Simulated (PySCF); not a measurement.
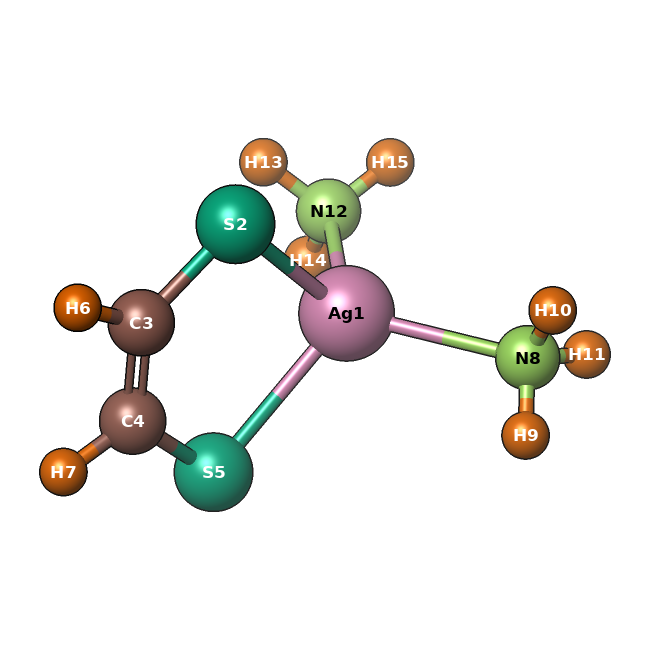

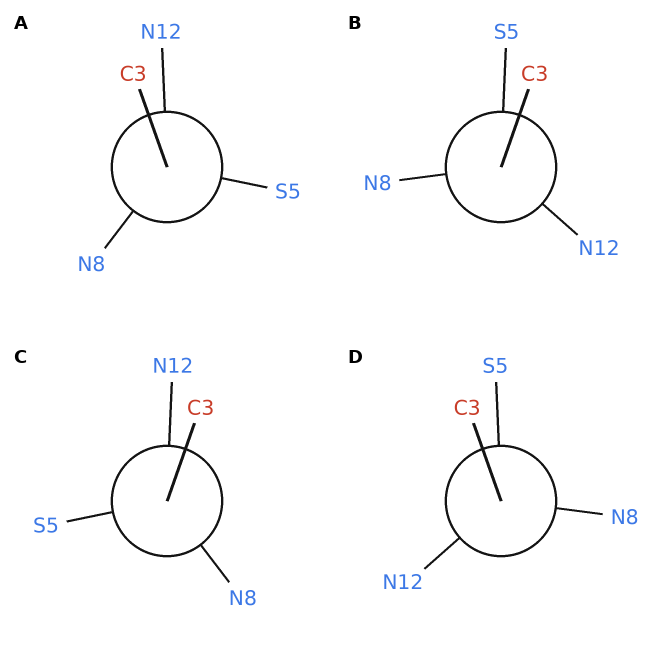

Distant atoms are faded towards the background colour. Bonds that would overlap in a projection are set slightly apart. The species is neutral and a spin doublet. The geometry was computed by an optimisation with PBE0-D3(BJ)/def2-SVP. No frequency run is at hand to confirm it as a minimum. Other spin states may lie lower.

Question: Which Newman projection shows the view along S2–Ag1, with S2 in front?

Answer: B. The torsion angle C3–S2–Ag1–S5 is −1°, synperiplanar (eclipsed).

Time and hardware: the PBE0-D3(BJ)/def2-SVP geometry optimisation behind this (15 atoms in its input) took 7.1 min on one thread (processor not recorded).
